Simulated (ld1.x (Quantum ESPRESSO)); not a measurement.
# Tc: related potentials compared

One potential is built and tested. Then a few of its settings are changed, to learn what that costs or gains.

Program: ld1.x (Quantum ESPRESSO) 7.5. Reference atom: PBE, scalar-relativistic, spherical and spin-unpolarised. All values are calculated.

1 further run of the same task is left out (it didn't finish).

## Step 1: The design

The settings as typed:

```
element                 : technetium (Tc, Z = 43)
type                    : ultrasoft
frozen core             : [Ar] 3d10
valence charge          : 15
reference configuration : 4s2 4p6 4d5 5s2 5p0
partial waves           : 4s (bound): rcut 1.35, rcutus 1.50 bohr; 5s (bound): rcut 1.35, rcutus 1.50 bohr; 4p (bound): rcut 1.55, rcutus 1.70 bohr; 5p (bound, empty): rcut 1.55, rcutus 1.70 bohr; 4d (bound): rcut 1.10, rcutus 1.40 bohr; 4d channel at 3 Ry: rcut 1.10, rcutus 1.40 bohr
local potential         : all-electron potential smoothed inside 1.15 bohr (lloc = -1)
core correction         : a·sin(br)/r model core, default radius (core density twice the valence density)
augmentation charge     : PSQ, inside the norm-conserving radii
```

An earlier all-electron run gives the scale for the radii.

All-electron outer shells of the reference configuration (PBE, scalar-relativistic, ld1.x):

```json
{"shell": "3p", "level (eV)": "-415.98", "outermost node (bohr)": "0.16", "outermost maximum (bohr)": "0.36"}
{"shell": "3d", "level (eV)": "-249.88", "outermost node (bohr)": "–", "outermost maximum (bohr)": "0.31"}
{"shell": "4s", "level (eV)": "-73.38", "outermost node (bohr)": "0.50", "outermost maximum (bohr)": "0.95"}
{"shell": "4p", "level (eV)": "-45.34", "outermost node (bohr)": "0.51", "outermost maximum (bohr)": "1.03"}
{"shell": "4d", "level (eV)": "-6.66", "outermost node (bohr)": "0.50", "outermost maximum (bohr)": "1.27"}
{"shell": "5s", "level (eV)": "-5.04", "outermost node (bohr)": "1.28", "outermost maximum (bohr)": "2.72"}
{"shell": "5p", "level (eV)": "-1.40", "outermost node (bohr)": "1.45", "outermost maximum (bohr)": "3.67"}
```

## Step 2: Generation of the first potential

Input file Tc.in:

```
 &input
   title='Tc', zed=43., rel=1, dft='PBE', iswitch=3,
   config='[Kr] 4d5 5s2 5p0',
   nld=3, rlderiv=1.85, eminld=-7.0, emaxld=5.0, deld=0.02
 /
 &inputp
   pseudotype=3, tm=.true., lloc=-1, rcloc=1.15,
   nlcc=.true.,
   which_augfun='PSQ', rmatch_augfun_nc=.true.,
   file_pseudopw='Tc.UPF', file_wfcaegen='ae.wfc', file_wfcncgen='nc.wfc', file_beta='beta', file_chi='chi', file_wfcusgen='us.wfc'
 /
6
4S  1  0   2.00   0.00  1.35  1.50  0.0
5S  2  0   2.00   0.00  1.35  1.50  0.0
4P  2  1   6.00   0.00  1.55  1.70  0.0
5P  3  1   0.00   0.00  1.55  1.70  0.0
4D  3  2   5.00   0.00  1.10  1.40  0.0
4D  3  2   0.00   3.00  1.10  1.40  0.0
 &test
   configts(1)='4s2 4p6 4d5 5s2 5p0'
 /
```

Started as:

```
ld1.x < Tc.in > Tc.out
```

What the program wrote to Tc.out (without the banner and most projector matrices):

```text
     Program LD1 v.7.5
     --------------------------- All-electron run ----------------------------

     Tc
     scalar relativistic calculation

     atomic number is 43.00
     dft =PBE   lsd =0 sic =0 latt =0  beta=0.20 tr2=1.0E-14
     Exchange-correlation= PBE
                           (   1   4   3   4   0   0   0)
     mesh =1231 r(mesh) = 100.86670 a.u. xmin = -7.00 dx = 0.01250
     1 Ry =  13.60569312 eV, c = 137.03599908

     n l     nl                  e(Ry)          e(Ha)          e(eV)
     1 0     1S 1( 2.00)     -1533.8247      -766.9124    -20868.7484
     2 0     2S 1( 2.00)      -218.8342      -109.4171     -2977.3903
     2 1     2P 1( 6.00)      -195.8504       -97.9252     -2664.6804
     3 0     3S 1( 2.00)       -38.1192       -19.0596      -518.6378
     3 1     3P 1( 6.00)       -30.5742       -15.2871      -415.9830
     4 0     4S 1( 2.00)        -5.3933        -2.6966       -73.3789
     4 1     4P 1( 6.00)        -3.3326        -1.6663       -45.3425
     3 2     3D 1(10.00)       -18.3662        -9.1831      -249.8853
     4 2     4D 1( 5.00)        -0.4896        -0.2448        -6.6620
     5 0     5S 1( 2.00)        -0.3706        -0.1853        -5.0429
     5 1     5P 1( 0.00)        -0.1029        -0.0514        -1.3994

     final scf error:  3.4E-15 reached in  30 iterations

     Etot =   -8571.189731 Ry,   -4285.594865 Ha, -116616.977176 eV

     Ekin =    8850.475970 Ry,    4425.237985 Ha,  120416.860039 eV
     Encl =  -20656.530526 Ry,  -10328.265263 Ha, -281046.415320 eV
     Eh   =    3491.280887 Ry,    1745.640443 Ha,   47501.296354 eV
     Exc  =    -256.416062 Ry,    -128.208031 Ha,   -3488.718250 eV

     normalization and overlap integrals

     s(1S/1S) =  1.000000  <r> =   0.0343  <r2> =    0.0016  r(max) =   0.0224
     s(2S/2S) =  1.000000  <r> =   0.1496  <r2> =    0.0264  r(max) =   0.1257
     s(2P/2P) =  1.000000  <r> =   0.1304  <r2> =    0.0208  r(max) =   0.1004
     s(3S/3S) =  1.000000  <r> =   0.4154  <r2> =    0.1976  r(max) =   0.3730
     s(3P/3P) =  1.000000  <r> =   0.4163  <r2> =    0.2016  r(max) =   0.3638
     s(4S/4S) =  1.000000  <r> =   1.0575  <r2> =    1.2673  r(max) =   0.9525
     s(4P/4P) =  1.000000  <r> =   1.1723  <r2> =    1.5755  r(max) =   1.0266
     s(3D/3D) =  1.000000  <r> =   0.3990  <r2> =    0.1910  r(max) =   0.3131
     s(4D/4D) =  1.000000  <r> =   1.7230  <r2> =    3.6611  r(max) =   1.2697
     s(5S/5S) =  1.000000  <r> =   3.3005  <r2> =   12.5253  r(max) =   2.7218
     s(5P/5P) =  1.000000  <r> =   4.7768  <r2> =   26.9781  r(max) =   3.6741

     ------------------------ End of All-electron run ------------------------

     --------------------- Generating US pseudopotential ---------------------

      Generating local potential from pseudized AE potential:
      Matching radius rcloc =   1.1500

      Local pseudo, rcloc= 1.149 Estimated cut-off energy=    18.79 Ry

      Computing core charge for nlcc:

       r > 0.69 : true rho core
       r < 0.69 : rho core = a sin(br)/r    a=  31.10  b=   3.93

      Integrated core pseudo-charge :   6.94
      Wfc-us  4S rcutus= 1.513  Estimated cut-off energy=    23.25 Ry
      Wfc-us  5S rcutus= 1.513  Estimated cut-off energy=    44.80 Ry
      Wfc-us  4P rcutus= 1.714  Estimated cut-off energy=    28.60 Ry
      Wfc-us  5P rcutus= 1.714  Estimated cut-off energy=    51.27 Ry
      Wfc-us  4D rcutus= 1.403  Estimated cut-off energy=    56.92 Ry
      Wfc-us  4D rcutus= 1.403  Estimated cut-off energy=    69.00 Ry

     Q pseudized with Bessel functions
     Expected ecutrho=     323.4924 due to l1=  2   l2=  2

     ------------------- End of pseudopotential generation -------------------

     [... the all-electron block is printed once more ...]


     Computing logarithmic derivative in   1.85906
     Computing logarithmic derivative in   1.85906
     Computing the partial wave expansion
     R is outside the sphere for l=    0 j= 0.00
     R is outside the sphere for l=    0 j= 0.00
     R is outside the sphere for l=    1 j= 0.00
     R is outside the sphere for l=    1 j= 0.00
     R is outside the sphere for l=    2 j= 0.00
     R is outside the sphere for l=    2 j= 0.00

     ---------------------- Testing the pseudopotential ----------------------

     Tc
     scalar relativistic calculation

     atomic number is 43.00   valence charge is 15.00
     dft =PBE   lsd =0 sic =0 latt =0  beta=0.20 tr2=1.0E-14
     mesh =1231 r(mesh) = 100.86670 xmin = -7.00 dx = 0.01250

     n l     nl             e AE (Ry)        e PS (Ry)    De AE-PS (Ry)
     1 0     4S   1( 2.00)       -5.39325       -5.39320       -0.00006
     2 1     4P   1( 6.00)       -3.33261       -3.33256       -0.00005
     3 2     4D   1( 5.00)       -0.48964       -0.48962       -0.00003
     2 0     5S   1( 2.00)       -0.37064       -0.37063       -0.00001
     3 1     5P   1( 0.00)       -0.10285       -0.10285       -0.00000

     eps = 4.7E-15  iter =  6

     Etot =   -8571.189731 Ry,   -4285.594865 Ha, -116616.977176 eV
     Etotps =  -179.756736 Ry,     -89.878368 Ha,   -2445.714984 eV

     Ekin =      60.304340 Ry,      30.152170 Ha,     820.482346 eV
     Encl =    -356.514656 Ry,    -178.257328 Ha,   -4850.628998 eV
     Ehrt =     132.540881 Ry,      66.270440 Ha,    1803.310552 eV
     Ecxc =     -37.476952 Ry,     -18.738476 Ha,    -509.899909 eV
     (Ecc =     -17.702112 Ry,      -8.851056 Ha,    -240.849507 eV)
     Epseu=      21.389651 Ry,      10.694825 Ha,     291.021024 eV

     ---------------------- End of pseudopotential test ----------------------
```

Wall time 2.6 s (1 thread, shared host). (Generation and the later configuration tests together.)

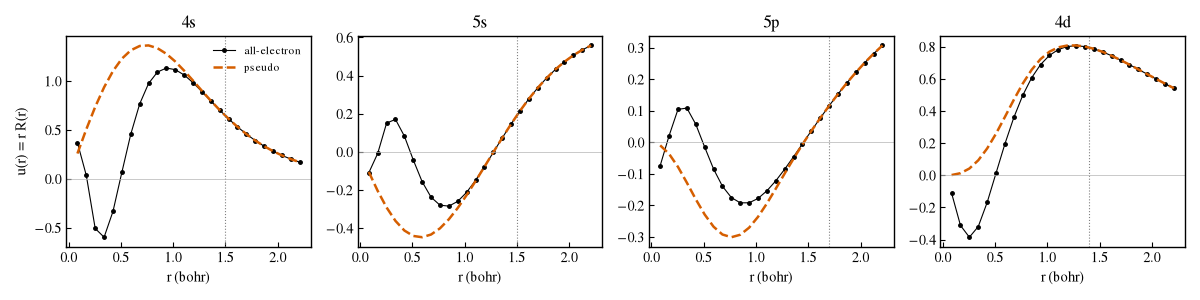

All-electron and pseudo partial waves (4s, 5s, 5p, 4d), with the matching radii dotted. The curves join 26 sampled radii, too few to resolve the innermost nodes.

(Part 1 of 2 ends here.)
